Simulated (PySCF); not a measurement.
## Run report: C3H4F2O, NMR shielding calculation

The run: NMR shielding calculation of C3H4F2O. Method and program: GIAO PBE0/pcSseg-1 NMR shielding, non-relativistic, gas phase (PySCF 2.14.0).

The geometry comes from this level: GFN2-xTB, MD frame at 800 fs, 200 K. It belongs to a series of runs on one base structure; here: MD frame at 800 fs, 200 K. Figures and captions count atoms from 1; the log counts them from 0 in places.

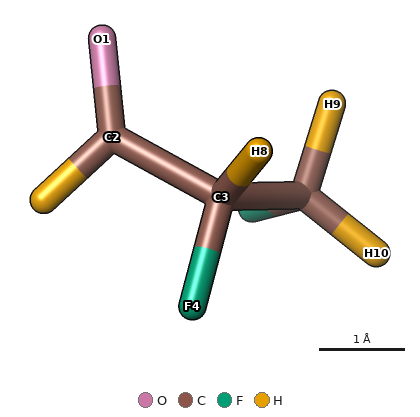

The structure as given in the input (stick view, seen at a tilt; atoms are numbered from 1 in the order of the input). Bond lengths as drawn: C–C 1.53 to 1.55 Å, C–F 1.35 to 1.38 Å, C–H 1.10 to 1.13 Å and C–O 1.18 Å.

### Results in brief

- outcome: converged
- total energy: −391.153804 hartree
- HOMO: −7.98 eV
- LUMO: −1.28 eV
- dipole moment: 2.21 D
- isotropic shielding, O: −357.8 ppm
- isotropic shielding, C: −20.6 to 98.0 ppm
- isotropic shielding, F: 392.5 to 432.4 ppm
- isotropic shielding, H: 21.4 to 26.9 ppm
- hardware: 1 CPU thread, shared host
- wall time: 20 s
- peak memory: 0.57 GiB

### Input
```
{"job": {"kind": "nmr", "xc": "PBE0", "basis": "pcSseg-1", "pop": false}, "charge": 0, "multiplicity": 1}
O      1.821200    -0.895600    -0.110300
C      0.920000    -0.239000    -0.503900
C      0.033000     0.663100     0.357800
F     -0.734200     1.414600    -0.509800
C     -0.866900    -0.222200     1.250900
F     -1.297600    -1.340400     0.637100
H      0.612500    -0.121900    -1.556400
H      0.689100     1.300300     0.985600
H     -0.104600    -0.562100     2.018000
H     -1.740300     0.244200     1.732200
```

The first line tells a small driver script what to run in PySCF; the rest is the geometry in Å.

Command:
```bash
OMP_NUM_THREADS=1 python <driver script> task.json out
```

### Output
```
coarse grid: 9000 points
cycle   1  E = -390.9378225585  dE =  8.299e-01  |g| = 9.378e-01  |ddm| = 2.658e+00
cycle   2  E = -390.4778699617  dE =  4.600e-01  |g| = 1.843e+00  |ddm| = 1.933e+00
cycle   3  E = -391.0895943214  dE = -6.117e-01  |g| = 1.759e-01  |ddm| = 1.457e+00
cycle   4  E = -391.0937306176  dE = -4.136e-03  |g| = 9.483e-02  |ddm| = 1.659e-01
cycle   5  E = -391.0950933570  dE = -1.363e-03  |g| = 1.249e-02  |ddm| = 5.800e-02
cycle   6  E = -391.0951249368  dE = -3.158e-05  |g| = 4.416e-03  |ddm| = 1.152e-02
cycle   7  E = -391.0951285395  dE = -3.603e-06  |g| = 1.033e-03  |ddm| = 3.564e-03
final grid: 89528 points
cycle   8  E = -391.1537762231  dE = -1.232e-05  |g| = 1.209e-02  |ddm| = 1.728e-02
cycle   9  E = -391.1537026339  dE =  7.359e-05  |g| = 2.351e-02  |ddm| = 2.115e-02
cycle  10  E = -391.1538031255  dE = -1.005e-04  |g| = 1.531e-03  |ddm| = 1.444e-02
cycle  11  E = -391.1538035907  dE = -4.651e-07  |g| = 3.061e-04  |ddm| = 1.115e-03
cycle  12  E = -391.1538036019  dE = -1.122e-08  |g| = 1.218e-04  |ddm| = 2.541e-04
cycle  13  E = -391.1538036042  dE = -2.265e-09  |g| = 1.797e-05  |ddm| = 8.655e-05
cycle  14  E = -391.1538036042  dE = -6.401e-11  |g| = 4.812e-06  |ddm| = 2.176e-05
```

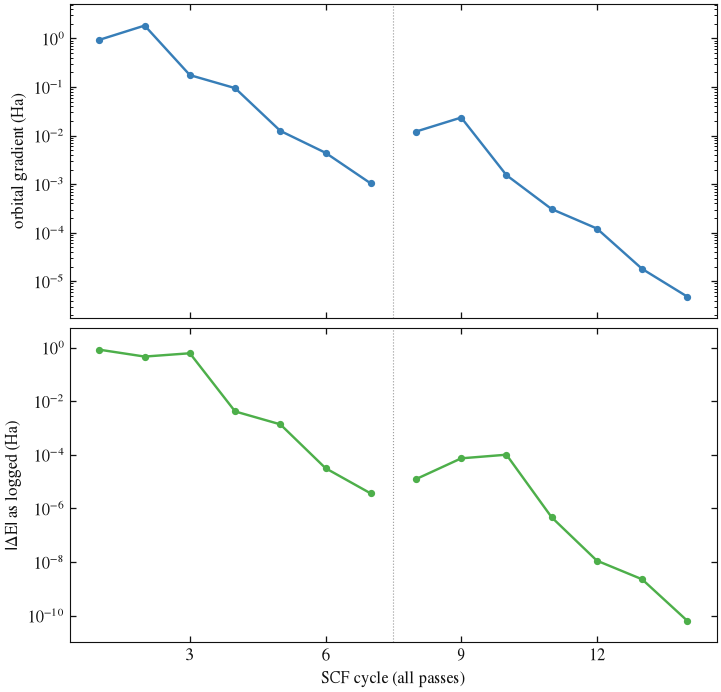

Convergence of the self-consistent field: orbital gradient and size of the energy change against the SCF cycle. The dotted line marks the change from a coarse to the final integration grid. The first 7 cycles use a coarse grid, the final grid takes over at cycle 8, and the field converges after 14 cycles in all.

```
converged SCF energy = -391.1538036042

GIAO shielding tensors (ppm)
atom      isotropic    diamagn.    paramagn.     s11        s22        s33       span
  0 O     -357.805     397.958    -755.764  -1020.453   -430.719    377.756   1398.209
  1 C      -20.618     248.827    -269.445    -99.601    -35.980     73.727    173.329
  2 C       84.305     248.465    -164.161     67.128     76.450    109.336     42.207
  3 F      392.535     473.444     -80.910    357.505    406.949    413.149     55.645
  4 C       97.961     240.095    -142.134     69.400     84.959    139.524     70.123
  5 F      432.402     473.286     -40.883    388.699    437.804    470.704     82.005
  6 H       21.395      28.553      -7.158     17.920     21.436     24.830      6.909
  7 H       26.863      29.000      -2.137     23.178     27.473     29.939      6.760
  8 H       26.154      27.191      -1.037     22.748     26.028     29.686      6.938
  9 H       26.067      26.763      -0.696     22.589     25.363     30.248      7.659
```

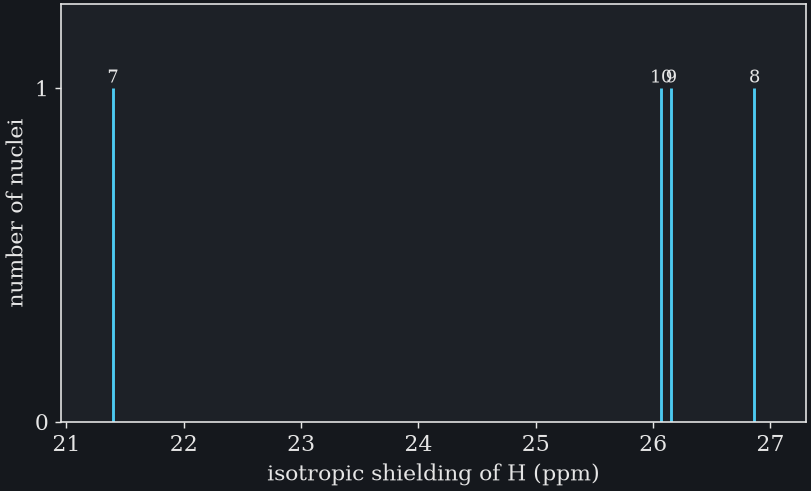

Isotropic shieldings of the hydrogen nuclei in this fixed geometry, labelled by atom number; shielding grows to the right, so chemical shift grows to the left. The least shielded is H7 (21.4 ppm), the most shielded H8 (26.9 ppm).

Hardware used: one thread of AMD EPYC. The machine was shared with other jobs.
